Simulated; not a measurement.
# 1T-ZrS2 bilayer (AB) in a perpendicular field, part 2 of 4

What dipole does a perpendicular field induce in the 1T-ZrS2 bilayer (AB), and does the gap follow? A positive field points along +c.

Plane-wave DFT, PBEsol-D3(BJ), built-in PAW (the session's first sound run).

So far. Step 2 (Relaxation): The lattice constant a goes from 3.680 to 3.598 Å.

### 3. Atoms held, field 0

A sawtooth potential applies the field, turning back in the middle of the vacuum. With the dipole correction the typed value is the field outside the slab. The induced dipole is small, so the SCF threshold is tight.

The cell differs from the one that the last finished run ended in (c 42.403 → 26.625 Å).

input.yaml reads:

```yaml
crystal:
  lattice:
    - [3.5982807871, 0.0, 0.0]
    - [-1.7991403936, 3.1162025716, 0.0]
    - [0.0, 0.0, 26.6253495419]
  atoms:
    - { symbol: S, position: [0.6666666667, 0.3333333333, 0.3380237313] }
    - { symbol: Zr, position: [0.0, 0.0, 0.3928415696] }
    - { symbol: S, position: [0.3333333333, 0.6666666667, 0.4475208653] }
    - { symbol: S, position: [0.0, 0.0, 0.5524791347] }
    - { symbol: Zr, position: [0.3333333333, 0.6666666667, 0.6071584304] }
    - { symbol: S, position: [0.6666666667, 0.3333333333, 0.6619762687] }
kpoints:
  mp_grid: { grid: [18, 18, 1] }
  band_path:
    path: [[0, 0, 0], [0.5, 0, 0], [0.33333333, 0.33333333, 0], [0, 0, 0]]
    npoints: 16
hamiltonian:
  xc: pbesol
  dispersion: d3bj
scf:
  occupations: { method: fermi_dirac, width: 0.05 }
  convergence: { dr2_threshold: 1.0e-10 }
efield:
  axis: 3
  dipole_correction: true
  ramp_position: 0.97
  ramp_width: 0.06
  amplitude: 0
output:
  dos: { projected: true, e_range: [-6, 5] }
  bader: true
  write_potential: true
  write_density: true
  volumetric_format: npy
  elf: true
```

On the command line:

```
> dft run input.yaml --threads 4 --pin off --max-ram 6144MiB --backend cpu --events-out ev --progress --plain --runs-dir out
```

Numbers of over 12 decimals in the logs are rounded to 6 here.

Log:

```text
[...]
Crystal: 6 atoms, lattice volume = 298.549 Å³
Basis set: ecut = 420 eV, 5777 PW (Γ)
Bands: 30, of which v1, the nominal top of the filled ones, is band 24 counted from 1 (23 counted from 0)
Symmetry: 6 space group operations
k-points: 37 of 324 (time reversal used)
[...]
SCF iter   1: F=—  HF=-11807.820848 eV  |F-HF|=—  |Δ(HF+E_count)|=         —  Δρ=3.53e-3  dr2=7.82e-2  ethr=1.77e-3  p=0.000 e·Å  D=7.39e-14 V/Å  ΔV_dip=-0.00 eV  dr2_dipole=8.12e-9  V_vac-E_F(+/−)=5.85/5.85 eV  ⟨swp⟩=7.1  Hψ=5476  notcnv=0
efield: sawtooth ramp at fractional position 0.9700 (set: `efield.ramp_position`, or a place that a band, a saddle search or an elastic batch's reference lends), width 0.0600; the density the first Hamiltonian is built on has a dipole p = 0.000 e·Å; the dipole correction subtracts the counter field D = 7.39e-14 V/Å, which shifts the + side's vacuum level by -0.00 eV against the − side's; the planar-averaged density in the ramp window peaks in size at 1.1e-5 e/Å³
[...]
SCF iter   2: F=—  HF=-11807.833418 eV  |F-HF|=—  |Δ(HF+E_count)|=   1.26e-2  Δρ=3.22e-3  dr2=1.68e-1  ethr=1.63e-4  p=-0.000 e·Å  D=-4.96e-5 V/Å  ΔV_dip=0.00 eV  dr2_dipole=1.51e-7  V_vac-E_F(+/−)=5.98/5.98 eV  ⟨swp⟩=3.0  Hψ=2363  notcnv=0  defer=25
[...]
SCF iter  14: F=-11807.808778 eV  HF=-11807.808778 eV  |F-HF|=5.82e-11  |Δ(HF+E_count)|=  1.82e-12  Δρ=7.74e-8  dr2=6.46e-11  ethr=1.00e-12  p=-0.000 e·Å  D=-2.91e-7 V/Å  ΔV_dip=0.00 eV  dr2_dipole=6.95e-15  V_vac-E_F(+/−)=5.95/5.95 eV  ⟨swp⟩=1.0  Hψ=2604  notcnv=0
SCF 1 converged in 14 iterations: F = -11807.808778 eV  dr2 = 6.46e-11
[...]
NSCF: frozen V_eff on 49 k-points
efield: sawtooth ramp at fractional position 0.9700 (kept from the solve that this one continues, or follows in the run), width 0.0600; the density the first Hamiltonian is built on has a dipole p = -0.000 e·Å; the dipole correction subtracts the counter field D = -2.91e-7 V/Å, which shifts the + side's vacuum level by +0.00 eV against the − side's; the planar-averaged density in the ramp window peaks in size at 5.7e-7 e/Å³
WARN: The output density's exchange-correlation potential varies sharply where the density is thin. Do not read a vacuum level from v_tot or v_xc, or from such a field of the output density. On a cell that repeats whose density bears no net charge and no dipole along the vacuum's axis use v_es (v_loc + v_h of the components); under efield.dipole_correction with no amplitude use v_es + v_field, which holds any externa [...]
SCF converged after 14 iterations
Free energy (F): -11807.808778 eV
[...]
Internal energy: -11807.808753 eV  (E = F + TS)
E sigma→0 (E₀):  -11807.808766 eV
Entropy (-TS):   -0.000025 eV (-0.004 meV/atom)
Fermi energy:    0.079674 eV
Dipole field:    D = -0.000000 V/Å  (p = -0.000000 e·Å, saw-weighted, corrected)
Work function:   Φ+ = 5.9529 eV   Φ− = 5.9529 eV
Levels:          The Fermi level and band energies are counted from a zero that moves with the ramp; work functions are not
[...]
--- Band table (eV; the first three rows and the last of 37) ---
  k-point 0: bands = [... 20 lower, -0.3677, -0.3677, -0.2516, -0.2516, 1.3113, 1.3113, 1.3328, 1.3328, ... 2 higher]
  k-point 1: bands = [... 20 lower, -0.5394, -0.4964, -0.4809, -0.3598, 1.3497, 1.3925, 1.4328, 1.4759, ... 2 higher]
  k-point 2: bands = [... 20 lower, -1.0493, -0.7296, -0.6012, -0.4979, 1.3410, 1.4333, 1.7298, 1.7916, ... 2 higher]
  k-point 36: bands = [... 20 lower, -2.2695, -2.2470, -1.7043, -1.7043, 2.1416, 2.1416, 2.7394, 2.8829, ... 2 higher]
--- Bader charges: 6 sites ---
  site symbol  charge [e]  shift [e]
     0      S     -1.0115     0.0007
     1     Zr      2.0227     0.0013
     2      S     -1.0111     0.0007
     3      S     -1.0112     0.0007
     4     Zr      2.0228     0.0013
     5      S     -1.0116     0.0007
  estimated error of the sums over rays = 7.5e-4 e
```

The job ended after 49 s (4 threads of Arm Neoverse N1, shared host; peak memory 0.74 GiB).

Numbers from this step:

```
dipole along the normal            : -3.29e-7 e·Å
gap along the path                 : 0.7059 eV
smallest direct gap along the path : 1.563 eV
ionisation energy, upper face      : 6.284 eV
electron affinity, upper face      : 5.578 eV
gap, the smaller of path and mesh  : 0.7059 eV
```

Running mean over a fixed 2.5 Å (it still follows the layers) of the planar mean; the ramp of the sawtooth is left out. Electron's electrostatic potential energy less the Fermi level against z:

| z (Å) | electron's electrostatic potential energy less the Fermi level (eV) |
| --- | --- |
| 4 | 5.95 |
| 6 | 5.93 |
| 8 | 1.77 |
| 10 | -8.73 |
| 12 | -3.21 |
| 14 | -0.0208 |
| 16 | -8.91 |
| 18 | -1.30 |
| 20 | 5.81 |
| 22 | 5.95 |

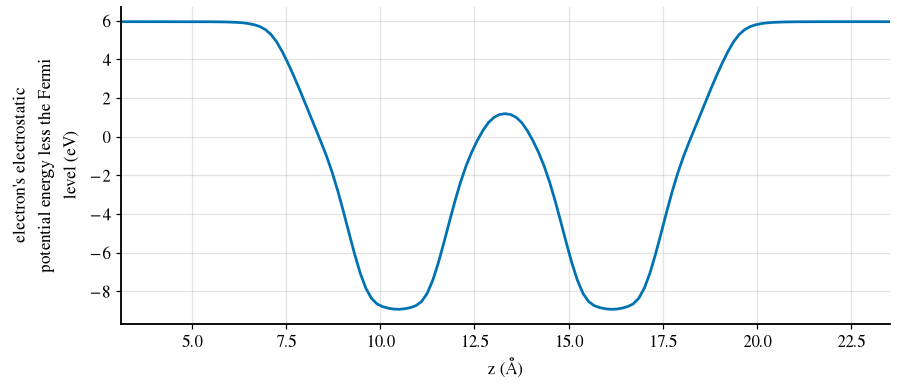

Electron's electrostatic potential energy less the Fermi level against z.

The density of states has structure finer than the step of the table below, so its rows give means over 0.5 eV, whole bins alone (the curve runs from -6 to 1.88 eV). Peaks (eV: height): -3.88: 15.8, -3.74: 13.9, -3.66: 11.5, -3.33: 19.7, -2.88: 14.3, -2.80: 22.6, -2.44: 11.9.

The density of states by energy, zero at the Fermi level of the run, which the smearing sets inside the gap; means over each step:

```csv
energy (eV),density of states (states/eV a cell)
-5.5,0
-5.0,0.737
-4.5,3.98
-4.0,5.85
-3.5,6.77
-3.0,9.39
-2.5,5.98
-2.0,4.63
-1.5,6.56
-1.0,3.76
-0.5,1.28
0.0,0
0.5,0.742
1.0,2.70
1.5,4.26
```

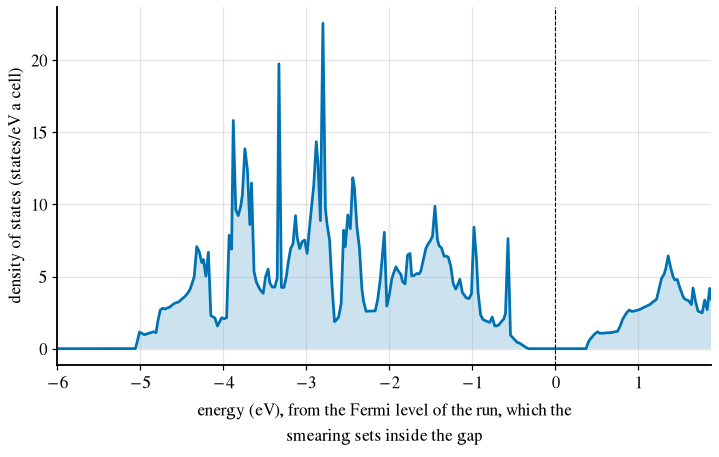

Density of states against energy.

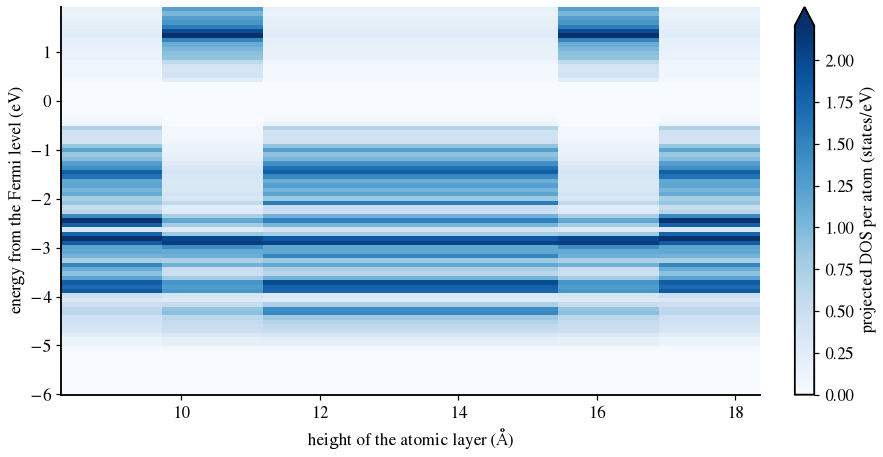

Projected DOS per atom over height of the atomic layer and energy from the Fermi level. Layers: S Zr S S Zr S from below.

Electronic bands along the path, in eV, zero at the Fermi level of the run, which the smearing sets inside the gap:

```
point  band 21  band 22  band 23  band 24  band 25  band 26  band 27  band 28
    Γ    -0.45    -0.45    -0.33    -0.33     1.23     1.23     1.25     1.25
    M    -1.74    -1.53    -1.44    -1.24     0.37     0.77     3.15     3.16
    K    -2.35    -2.33    -1.78    -1.78     2.06     2.06     2.66     2.80
    Γ    -0.45    -0.45    -0.33    -0.33     1.23     1.23     1.25     1.25
```

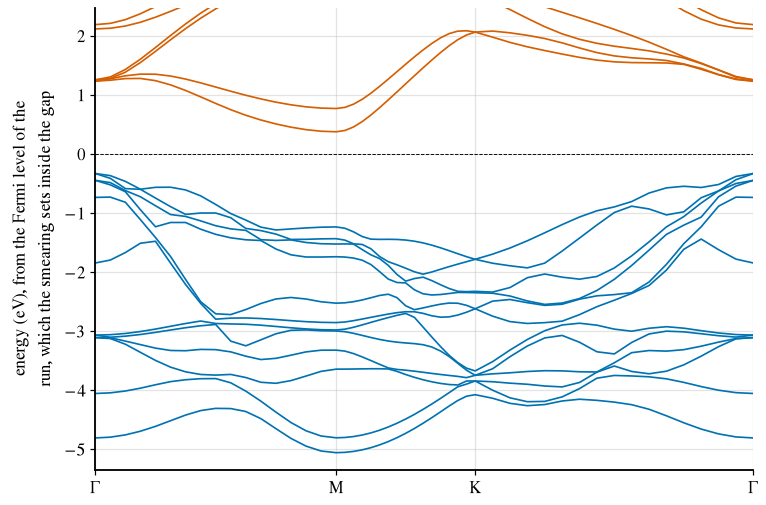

Electronic bands along the path; lines of filled and empty bands in two colours.

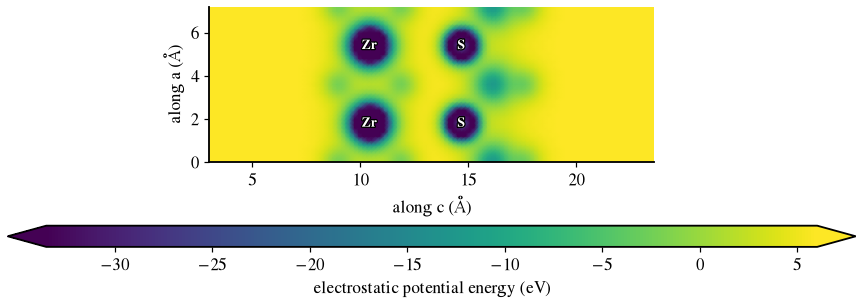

Electrostatic potential energy in the ca plane at fractional y = 0.000, with atoms of Zr and S within 0.2 Å of it. With pseudopotentials it is smooth inside the atoms' cores, unlike the true potential. The map starts off the cell's origin, so that atoms lie inside it. The far vacuum is left out of the map.

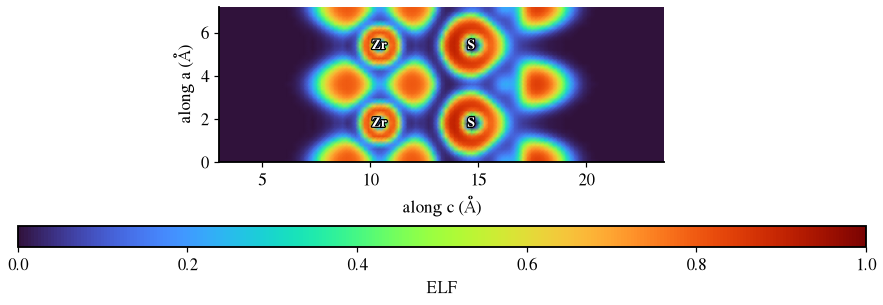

ELF in the ca plane at fractional y = 0.000, with atoms of Zr and S within 0.2 Å of it. It is the smooth field of the valence electrons, not physical close to the nuclei. The map starts off the cell's origin, so that atoms lie inside it. The far vacuum is left out of the map.

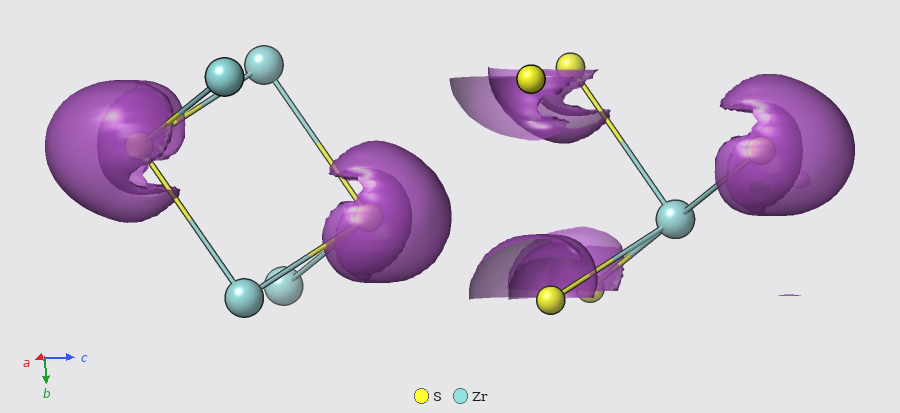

Surface of ELF = 0.84. Bonds to atoms that aren't drawn are left out.

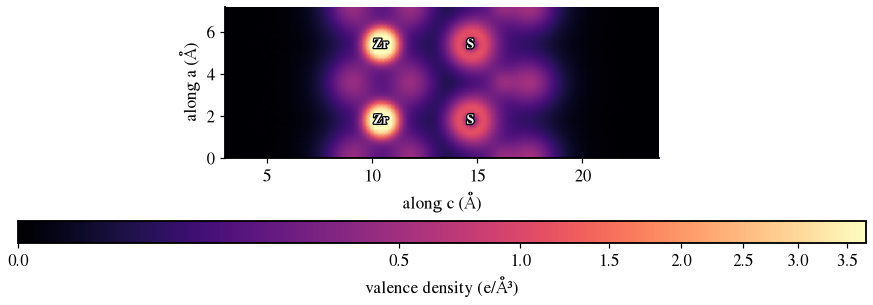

Valence density in the ca plane at fractional y = 0.000, with atoms of Zr and S within 0.2 Å of it. It is the smooth field of the valence electrons, not physical close to the nuclei. The map starts off the cell's origin, so that atoms lie inside it. The colour scale is stretched toward low values. The far vacuum is left out of the map.

The gap is 0.71 eV, with the valence edge 6.28 eV and the conduction edge 5.58 eV under the upper vacuum level.

### 4. Atoms held, field 0.1 V/Å

input.yaml: that of step 3 with these lines changed.

```diff
@@ -28,6 +28,4 @@
   ramp_width: 0.06
-  amplitude: 0
+  amplitude: 0.1
 output:
-  dos: { projected: true, e_range: [-6, 5] }
-  bader: true
   write_potential: true
@@ -35,2 +33 @@
   volumetric_format: npy
-  elf: true
```

Log:

```text
[...]
Crystal: 6 atoms, lattice volume = 298.549 Å³
Basis set: ecut = 420 eV, 5777 PW (Γ)
Bands: 30, of which v1, the nominal top of the filled ones, is band 24 counted from 1 (23 counted from 0)
Symmetry: 6 space group operations
k-points: 37 of 324 (time reversal used)
[...]
k-point 0: bands = [... 20 lower, -0.3818, -0.3818, -0.2381, -0.2381, 1.2787, 1.2787, 1.3649, 1.3649, ... 2 higher]
  k-point 1: bands = [... 20 lower, -0.5515, -0.4944, -0.4789, -0.3468, 1.3239, 1.4071, 1.4177, 1.5011, ... 2 higher]
  k-point 2: bands = [... 20 lower, -1.0405, -0.7426, -0.5889, -0.4961, 1.3246, 1.4491, 1.7084, 1.8124, ... 2 higher]
  k-point 36: bands = [... 20 lower, -2.3133, -2.2038, -1.7182, -1.6881, 2.1012, 2.1811, 2.7311, 2.8432, ... 2 higher]
[key lines of the parts left out:]
SCF converged after 17 iterations
Free energy (F): -11807.811768 eV
Fermi energy:    0.082631 eV
Dipole field:    D = 0.036242 V/Å  (p = 0.059795 e·Å, saw-weighted, corrected)
```

Elapsed: 32 s, on 4 threads; peak memory 0.72 GiB; 2.1 min of CPU time.

The dipole is 0.0598 e·Å, and the gap 0.688 eV.

### 5. Atoms held, field -0.1 V/Å

input.yaml: that of step 4 with these lines changed.

```diff
@@ -28,3 +28,3 @@
   ramp_width: 0.06
-  amplitude: 0.1
+  amplitude: -0.1
 output:
```

Log:

```text
[...]
Crystal: 6 atoms, lattice volume = 298.549 Å³
Basis set: ecut = 420 eV, 5777 PW (Γ)
Bands: 30, of which v1, the nominal top of the filled ones, is band 24 counted from 1 (23 counted from 0)
Symmetry: 6 space group operations
k-points: 37 of 324 (time reversal used)
[...]
k-point 0: bands = [... 20 lower, -0.3818, -0.3818, -0.2381, -0.2381, 1.2787, 1.2787, 1.3649, 1.3649, ... 2 higher]
  k-point 1: bands = [... 20 lower, -0.5515, -0.4944, -0.4789, -0.3468, 1.3239, 1.4071, 1.4177, 1.5011, ... 2 higher]
  k-point 2: bands = [... 20 lower, -1.0405, -0.7426, -0.5889, -0.4961, 1.3246, 1.4491, 1.7084, 1.8124, ... 2 higher]
  k-point 36: bands = [... 20 lower, -2.3133, -2.2038, -1.7182, -1.6881, 2.1012, 2.1811, 2.7311, 2.8432, ... 2 higher]
[key lines of the parts left out:]
SCF converged after 17 iterations
Free energy (F): -11807.811768 eV
Fermi energy:    0.082631 eV
Dipole field:    D = -0.036242 V/Å  (p = -0.059796 e·Å, saw-weighted, corrected)
```

It took 32 s on 4 threads; peak memory 0.72 GiB; 2.1 min of CPU time.

The dipole is -0.0598 e·Å, and the gap 0.688 eV.

### 6. Single point, field 0.5 V/Å

input.yaml: that of step 5 with these lines changed.

```diff
@@ -28,3 +28,3 @@
   ramp_width: 0.06
-  amplitude: -0.1
+  amplitude: 0.5
 output:
```

Log:

```text
[...]
Crystal: 6 atoms, lattice volume = 298.549 Å³
Basis set: ecut = 420 eV, 5777 PW (Γ)
Bands: 30, of which v1, the nominal top of the filled ones, is band 24 counted from 1 (23 counted from 0)
Symmetry: 6 space group operations
k-points: 37 of 324 (time reversal used)
[...]
k-point 0: bands = [... 20 lower, -0.5330, -0.5330, -0.1016, -0.1016, 1.1103, 1.1103, 1.5207, 1.5207, ... 2 higher]
  k-point 1: bands = [... 20 lower, -0.6442, -0.5684, -0.3419, -0.2115, 1.1582, 1.2415, 1.5703, 1.6540, ... 2 higher]
  k-point 2: bands = [... 20 lower, -0.9240, -0.8901, -0.4569, -0.4555, 1.1699, 1.5462, 1.5901, 1.9617, ... 2 higher]
  k-point 36: bands = [... 20 lower, -2.5298, -2.0012, -1.7486, -1.6058, 1.9354, 2.3222, 2.6049, 2.6904, ... 2 higher]
[key lines of the parts left out:]
SCF converged after 17 iterations
Free energy (F): -11807.883589 eV
Fermi energy:    0.102457 eV
Dipole field:    D = 0.181573 V/Å  (p = 0.299575 e·Å, saw-weighted, corrected)
```

Wall time 32 s (4 threads); peak memory 0.73 GiB; 2.1 min of CPU time.

The dipole is 0.300 e·Å, and the gap 0.463 eV.

### 7. Single point, field -0.3 V/Å

input.yaml: that of step 6 with these lines changed.

```diff
@@ -28,4 +28,6 @@
   ramp_width: 0.06
-  amplitude: 0.5
+  amplitude: -0.3
 output:
+  dos: { projected: true, e_range: [-6, 5] }
+  bader: true
   write_potential: true
@@ -33 +35,2 @@
   volumetric_format: npy
+  elf: true
```

Log:

```text
[...]
Crystal: 6 atoms, lattice volume = 298.549 Å³
Basis set: ecut = 420 eV, 5777 PW (Γ)
Bands: 30, of which v1, the nominal top of the filled ones, is band 24 counted from 1 (23 counted from 0)
Symmetry: 6 space group operations
k-points: 37 of 324 (time reversal used)
[...]
k-point 36: bands = [... 20 lower, -2.4213, -2.1004, -1.7384, -1.6496, 2.0185, 2.2562, 2.6783, 2.7646, ... 2 higher]
--- Bader charges: 6 sites ---
  site symbol  charge [e]  shift [e]
     0      S     -0.9967     0.0007
     1     Zr      2.0227     0.0013
     2      S     -1.0183     0.0007
     3      S     -1.0039     0.0007
     4     Zr      2.0224     0.0013
     5      S     -1.0262     0.0007
  estimated error of the sums over rays = 8.8e-4 e
[key lines of the parts left out:]
SCF converged after 14 iterations
Free energy (F): -11807.835692 eV
Fermi energy:    0.095182 eV
Dipole field:    D = -0.108790 V/Å  (p = -0.179491 e·Å, saw-weighted, corrected)
```

It took 53 s on 4 threads; peak memory 0.74 GiB; 3.5 min of CPU time.

The dipole is -0.179 e·Å, and the gap 0.590 eV.

(Continued in part 3 of 4.)

[Logs are printed without paths, hosts, clocks, repeated set-up lines and the standing remarks that a program may print on its own settings, such as how far it seeks lower states.]

[Hosts, paths, dates, database ids (printed as entryN), source tags and the programs' standing remarks are cut or masked in the printed files.]

[Maps of the electrostatic potential energy from the program leave out the sawtooth potential of an applied field or a dipole correction, so their vacuum need not be flat; planar profiles and work functions include it.]
